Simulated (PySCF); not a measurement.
# BBr: NMR shielding calculation

BBr (Boron Monobromide), SMILES [B]Br, computed with GIAO PBE0/pcSseg-1 NMR shielding, non-relativistic, IEF-PCM benzene (PySCF 2.14.0).

The geometry comes from this level: PBE0-D3(BJ)/def2-SVP. It belongs to a series of runs on one base structure; here: solvent benzene. Figures and captions count atoms from 1; the log counts them from 0 in places.

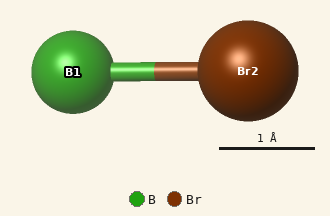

Fig. 1: The structure as given in the input (ball-and-stick view, seen at a tilt; atoms are numbered from 1 in the order of the input). Bond lengths as drawn: B–Br 1.89 Å.

## Input
```
{"job": {"kind": "nmr", "xc": "PBE0", "basis": "pcSseg-1", "solvent": "benzene", "pop": true}, "charge": 0, "multiplicity": 1}
B      0.984318    -0.044701    -0.014242
Br    -0.906231     0.007169    -0.035717
```

The first line tells a small driver script what to run in PySCF; the rest is the geometry in Å.

Machine: 1 CPU thread, shared host.

Launched with:
```bash
OMP_NUM_THREADS=1 python <driver script> task.json out
```

## Log
```
coarse grid: 12512 points
cycle   1  E = -2598.2987306930  dE = -1.113e+00  |g| = 6.800e-01  |ddm| = 1.491e+00
cycle   2  E = -2598.3037239260  dE = -4.993e-03  |g| = 3.163e-01  |ddm| = 3.282e-01
cycle   3  E = -2598.3113169892  dE = -7.593e-03  |g| = 7.172e-02  |ddm| = 2.528e-01
cycle   4  E = -2598.3127086404  dE = -1.392e-03  |g| = 4.276e-02  |ddm| = 1.231e-01
cycle   5  E = -2598.3131608033  dE = -4.522e-04  |g| = 1.743e-03  |ddm| = 4.366e-02
cycle   6  E = -2598.3131615486  dE = -7.452e-07  |g| = 3.514e-04  |ddm| = 2.808e-03
final grid: 24288 points
cycle   7  E = -2598.3131603288  dE = -2.848e-08  |g| = 3.183e-04  |ddm| = 8.155e-04
cycle   8  E = -2598.3131603271  dE =  1.667e-09  |g| = 3.726e-04  |ddm| = 7.204e-04
cycle   9  E = -2598.3131603471  dE = -1.998e-08  |g| = 3.864e-05  |ddm| = 3.539e-04
cycle  10  E = -2598.3131603476  dE = -4.488e-10  |g| = 7.858e-06  |ddm| = 3.970e-05
```

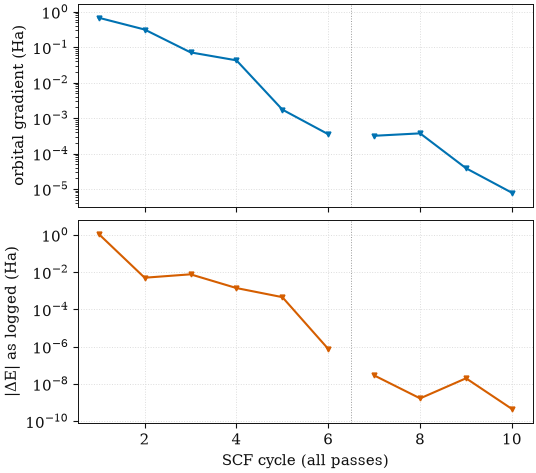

Fig. 2: Convergence of the self-consistent field: orbital gradient and size of the energy change against the SCF cycle. The dotted line marks the change from a coarse to the final integration grid. The first 6 cycles use a coarse grid, the final grid takes over at cycle 7, and the field converges after 10 cycles in all.

```
converged SCF energy = -2598.3131603476

GIAO shielding tensors (ppm)
atom      isotropic    diamagn.    paramagn.     s11        s22        s33       span
  0 B      -55.303     193.502    -248.805   -189.746   -189.745    213.581    403.327
  1 Br    1049.487    3125.590   -2076.103     10.857     10.875   3126.729   3115.872
```

## Key numbers

- outcome: converged
- total energy: −2598.313160 hartree
- HOMO: −7.41 eV
- LUMO: −2.04 eV
- dipole moment: 1.58 D
- isotropic shielding, B: −55.3 ppm
- isotropic shielding, Br: 1049.5 ppm
- wall time: 5 s
- peak memory: 0.29 GiB

## Remarks

Spin–orbit coupling is left out, which matters for the heavy atoms.

Hardware used: one thread of AMD EPYC. The machine was shared with other jobs.
